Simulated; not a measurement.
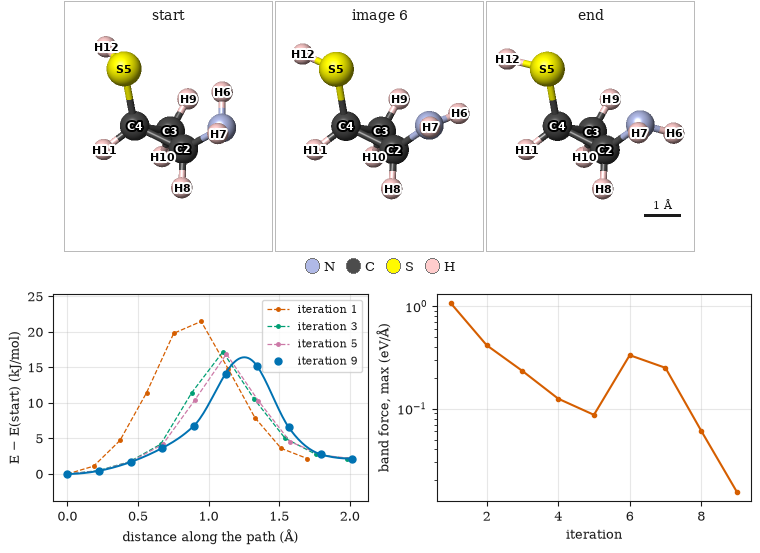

NEB run on C₃H₇NS. Images are numbered from 0 (start) to 9 (end). The plot follows the band through its iterations. The picture is a ball-and-stick view, seen from a free direction.

These are results of an electronic-structure code, RKS B3LYP/def2-SVP, not measurements.

Input
```yaml
crystal:
  periodic: [false, false, false]
  atoms:
    - { symbol: "N", position_ang: [-1.682714, -0.37501, 0.458387] }
    - { symbol: C, position_ang: [-0.31043, -0.769742, 0.343258] }
    - { symbol: C, position_ang: [0.774656, 0.103673, 0.886804] }
    - { symbol: C, position_ang: [0.708928, -0.132819, -0.611277] }
    - { symbol: S, position_ang: [0.129174, 1.160971, -1.723256] }
    - { symbol: H, position_ang: [-1.782315, 0.629128, 0.308782] }
    - { symbol: H, position_ang: [-2.243634, -0.830746, -0.263191] }
    - { symbol: H, position_ang: [-0.177005, -1.849265, 0.47959] }
    - { symbol: H, position_ang: [0.480904, 1.095221, 1.246081] }
    - { symbol: H, position_ang: [1.602256, -0.348009, 1.4423] }
    - { symbol: H, position_ang: [1.46216, -0.798411, -1.045785] }
    - { symbol: H, position_ang: [1.11482, 2.059911, -1.487592] }
basis:
  gaussian: { orbitals: def2-SVP }
hamiltonian:
  xc: b3lyp
neb:
  order_check: false
  images: 8
  f_tol: 0.03
  max_iterations: 60
  initial_path: idpp
  climbing: false
  final_atoms:
    - { symbol: "N", position_ang: [-1.6583777, -0.13325036, 0.2414422] }
    - { symbol: C, position_ang: [-0.32769917, -0.66691693, 0.27957343] }
    - { symbol: C, position_ang: [0.75129165, 0.17093895, 0.91861508] }
    - { symbol: C, position_ang: [0.73168805, -0.01162907, -0.57977007] }
    - { symbol: S, position_ang: [0.21656759, 1.32626793, -1.68211567] }
    - { symbol: H, position_ang: [-2.12570532, -0.24702707, 1.14049077] }
    - { symbol: H, position_ang: [-2.22610704, -0.61038487, -0.45841493] }
    - { symbol: H, position_ang: [-0.20603746, -1.75754457, 0.38790533] }
    - { symbol: H, position_ang: [0.44367846, 1.15218705, 1.2899458] }
    - { symbol: H, position_ang: [1.53282201, -0.32966233, 1.49833109] }
    - { symbol: H, position_ang: [1.47272302, -0.68564182, -1.01977756] }
    - { symbol: H, position_ang: [1.4719559, 1.73756509, -1.98212447] }
```

Launched with:
```bash
dft run input.yaml --threads 2 --pin off --max-ram 3072MiB --backend cpu --events-out ev --progress --plain --runs-dir out
```

Judge this run.

The run is converged, with reservations. The band converged in 9 iterations. The largest component of the band force went from 1.1 to 0.015 eV/Å. No image climbed, so unless symmetry puts the highest image on the saddle point, the true maximum along this path can be higher. The first iteration put the highest image at 21.5 kJ/mol. The energy climbs by 15.2 kJ/mol to image 6 and then falls by 13.0 kJ/mol, so the end point sits at +2.2 kJ/mol.

Cost: 3 min on 2 threads of Arm Neoverse V2, on a shared host, peak memory 0.26 GiB.
